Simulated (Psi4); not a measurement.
**CHClI (SMILES Cl[CH]I) at UB3LYP/def2-TZVPPD (density fitting, core potential, sweep point 5)**

What is the vertical ionisation energy of CHClI at UB3LYP/def2-TZVPPD (density fitting, core potential, sweep point 5)? 

The results are computed with Psi4 1.11.

### Step 1. The molecule

The species is CHClI (4 atoms), meant as a doublet with charge 0. SMILES: `Cl[CH]I`. The shape is that of a PBE0-D4/def2-TZVP optimisation.

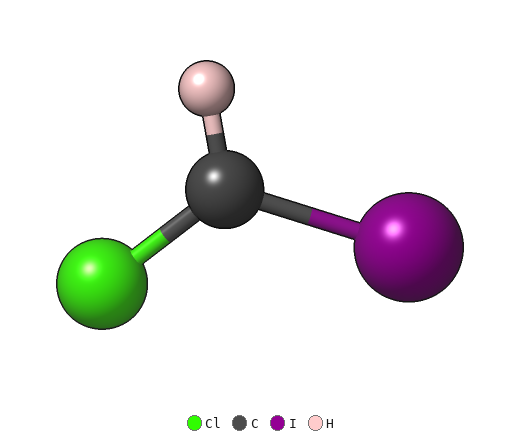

The structure, seen from a chosen angle (chlorine green, carbon dark grey, iodine purple, hydrogen pink).

### Step 2. A single-point energy at UB3LYP/def2-TZVPPD (density fitting, core potential, sweep point 5)

Input file calc.inp:

```
memory 1.6 GB

molecule {
  0 2
  Cl    -1.529900     0.107400    -0.630600
  C      0.011600     0.214700     0.044300
  I      0.942400    -1.424700     0.835400
  H      0.631300     1.042400    -0.269500
  symmetry c1
}

set {
  basis                def2-TZVPPD
  reference            uks
  puream               true
  scf_type             df
  dft_radial_points    99
  dft_spherical_points 590
  maxiter              150
}

energy('b3lyp')
```

Command:

```console
$ psi4 -n 1 calc.inp calc.out
```

calc.out:

```text
[...]
    !!!  WARNING: ECP capability is in beta. Please check occupations closely.  !!!
[...]
  Running in c1 symmetry.
[...]
  Nuclear repulsion =  151.461233848312105
[...]
  Multiplicity = 2
[...]
  Nalpha       = 25
  Nbeta        = 24
[...]
    Number of basis functions: 164
[...]
   @DF-UKS iter   1:  -795.08303896813402   -4.85871e-01   1.00399e-02 DIIS/ADIIS
[...]
   @DF-UKS iter  12:  -796.69066548350224   -1.10431e-07   5.40880e-07 DIIS
[...]
   @S^2 Observed:                7.557897443E-01
[...]
    Orbital Energies [Eh]
    ---------------------
    Alpha Occupied:
       1A   -101.556596     2A    -10.275182     3A     -9.487873
       4A     -7.248855     5A     -7.242594     6A     -7.240342
       7A     -6.865678     8A     -4.889655     9A     -4.879324
      10A     -4.877866    11A     -1.938254    12A     -1.934677
      13A     -1.933578    14A     -1.924587    15A     -1.924548
      16A     -0.903488    17A     -0.749788    18A     -0.628995
      19A     -0.480361    20A     -0.431298    21A     -0.405121
      22A     -0.328238    23A     -0.306194    24A     -0.283574
      25A     -0.217004
    Alpha Virtual:
[...]
  @DF-UKS Final Energy:  -796.69066548350224
   => Energetics <=
    Nuclear Repulsion Energy =            151.4612338483121050
    One-Electron Energy =               -1506.4910350801192180
    Two-Electron Energy =                 603.8573594053353872
    DFT Exchange-Correlation Energy =     -45.5182236570304681
    Empirical Dispersion Energy =           0.0000000000000000
    VV10 Nonlocal Energy =                  0.0000000000000000
    Total Energy =                       -796.6906654835022437
[...]
 Multipole Moments:
 ------------------------------------------------------------------------------------
     Multipole            Electronic (a.u.)      Nuclear  (a.u.)        Total (a.u.)
 ------------------------------------------------------------------------------------
 L = 1.  Multiply by 2.5417464519 to convert [e a0] to [Debye]
 Dipole X            :         38.9591538          -38.7093532            0.2498006
 Dipole Y            :        -32.2458329           32.3691052            0.1232723
 Dipole Z            :         25.3510007          -25.3938053           -0.0428046
 Magnitude           :                                                    0.2818308
[...]
```

It took 17 s on 1 thread of Intel Xeon 6975P-C (Granite Rapids), shared host; peak memory 1.2 GiB.

### Step 3. The singlet cation, same level

Input file input.dat:

```
memory 1600 MB

molecule geom {
  1 1
  Cl    -1.529900     0.107400    -0.630600
  C      0.011600     0.214700     0.044300
  I      0.942400    -1.424700     0.835400
  H      0.631300     1.042400    -0.269500
  symmetry c1
}

set {
  basis                def2-TZVPPD
  puream               true
  scf_type             df
  dft_radial_points    99
  dft_spherical_points 590
}

energy('b3lyp')
```

Command:

```console
$ psi4 -n 1 input.dat output.dat
```

output.dat:

```text
[...]
    !!!  WARNING: ECP capability is in beta. Please check occupations closely.  !!!
[...]
  Running in c1 symmetry.
[...]
  Nuclear repulsion =  151.461233848312105
[...]
  Multiplicity = 1
[...]
  Nalpha       = 24
  Nbeta        = 24
[...]
    Number of basis functions: 164
[...]
   @DF-RKS iter   1:  -794.82595286294065   -2.28785e-01   1.00784e-02 ADIIS/DIIS
[...]
   @DF-RKS iter  11:  -796.39055764192892   -7.62716e-08   4.83163e-07 DIIS
[...]
    Orbital Energies [Eh]
    ---------------------
    Doubly Occupied:
       1A   -101.808588     2A    -10.570221     3A     -9.737484
       4A     -7.498907     5A     -7.492882     6A     -7.488517
       7A     -7.111375     8A     -5.135540     9A     -5.127588
      10A     -5.120419    11A     -2.184499    12A     -2.182407
      13A     -2.176517    14A     -2.169581    15A     -2.168763
      16A     -1.144012    17A     -0.986953    18A     -0.865369
      19A     -0.722036    20A     -0.669847    21A     -0.626318
      22A     -0.557285    23A     -0.524976    24A     -0.504965
[...]
  @DF-RKS Final Energy:  -796.39055764192892
   => Energetics <=
    Nuclear Repulsion Energy =            151.4612338483121050
    One-Electron Energy =               -1494.4940148968919402
    Two-Electron Energy =                 591.8854912928234171
    DFT Exchange-Correlation Energy =     -45.2432678861725037
    Empirical Dispersion Energy =           0.0000000000000000
    VV10 Nonlocal Energy =                  0.0000000000000000
    Total Energy =                       -796.3905576419289218
[...]
 Multipole Moments:
 ------------------------------------------------------------------------------------
     Multipole            Electronic (a.u.)      Nuclear  (a.u.)        Total (a.u.)
 ------------------------------------------------------------------------------------
 L = 1.  Multiply by 2.5417464519 to convert [e a0] to [Debye]
 Dipole X            :         38.3211873          -38.7093532           -0.3881660
 Dipole Y            :        -31.4591663           32.3691052            0.9099389
 Dipole Z            :         24.8701761          -25.3938053           -0.5236292
 Magnitude           :                                                    1.1193075
[...]
```

Wall time 10 s (1 thread of Intel Xeon 6975P-C (Granite Rapids), shared host); peak memory 1.2 GiB.

### Step 4. What came out

At UB3LYP/def2-TZVPPD (density fitting, core potential, sweep point 5):

```
                                          quantity          value
                       doublet CHClI: total energy  -796.69067 Eh
                      doublet CHClI: dipole moment         0.72 D
 doublet CHClI: HOMO energy (highest over α and β)       -5.90 eV
  doublet CHClI: LUMO energy (lowest over α and β)       -2.63 eV
                               doublet CHClI: ⟨S²⟩          0.756
                      singlet cation: total energy  -796.39056 Eh
                       singlet cation: HOMO energy      -13.74 eV
                       singlet cation: LUMO energy      -10.35 eV
                     singlet cation: HOMO–LUMO gap        3.39 eV
vertical ionisation energy (to the singlet cation)       8.166 eV
```

What this shows: The vertical ionisation energy comes to 8.17 eV (188 kcal/mol). Only the singlet of the ionised species was computed; a triplet could lie lower.
